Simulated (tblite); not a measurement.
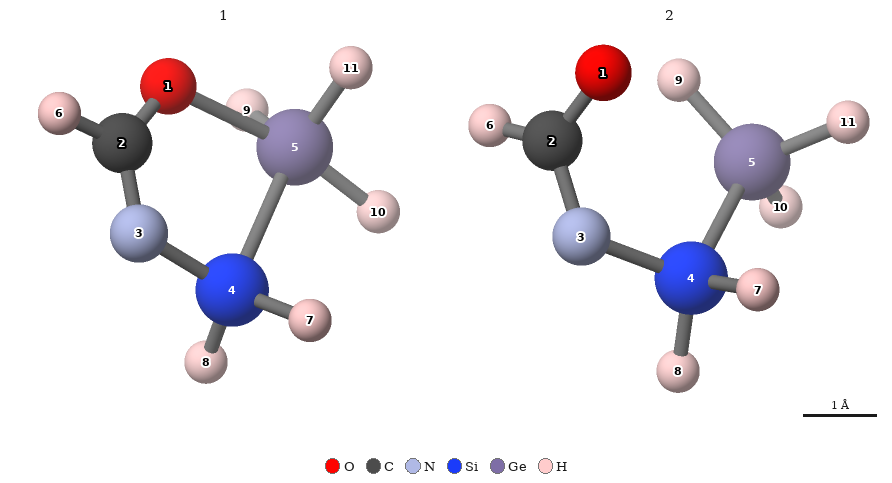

Two geometries of CH$_{6}$GeNOSi (multiplicity 2), drawn at one scale. One is the start of a relaxation, the other its converged end. Style: ball-and-stick. Shown at a tilt.

These are results of GFN2-xTB geometry optimisation, gas phase (tblite 0.8.0), not measurements. 

> Which one is relaxed?

Structure 1 is the relaxed one. The energy falls by 1.789 eV in 99 geometry steps. The atom that moves furthest after the best rigid fit is H6 (1.26 Å). By element the largest moves are H 1.26 Å, O 1.10 Å, Ge 0.30 Å, C 0.25 Å, Si 0.25 Å, N 0.08 Å. Some distances before and after: O1–Ge5 3.320 → 2.223 Å, C2–Ge5 3.333 → 2.994 Å, Si4–Ge5 2.293 → 2.506 Å, C2–N3 1.416 → 1.292 Å. New bonds form, among them: O1–Ge5 (3.32 → 2.22 Å). Bond angles that change, for instance: Si4–Ge5–H10 110.5° → 90.0°, Si4–Ge5–H9 108.9° → 122.4°, Si4–Ge5–H11 109.3° → 122.8°. Among other motions, torsion angles change about C2–N3 by about 65°. Cost: 0.91 s on 1 thread of Intel(R) Xeon(R) Platinum 8259CL CPU @ 2.50GHz, on a shared host.
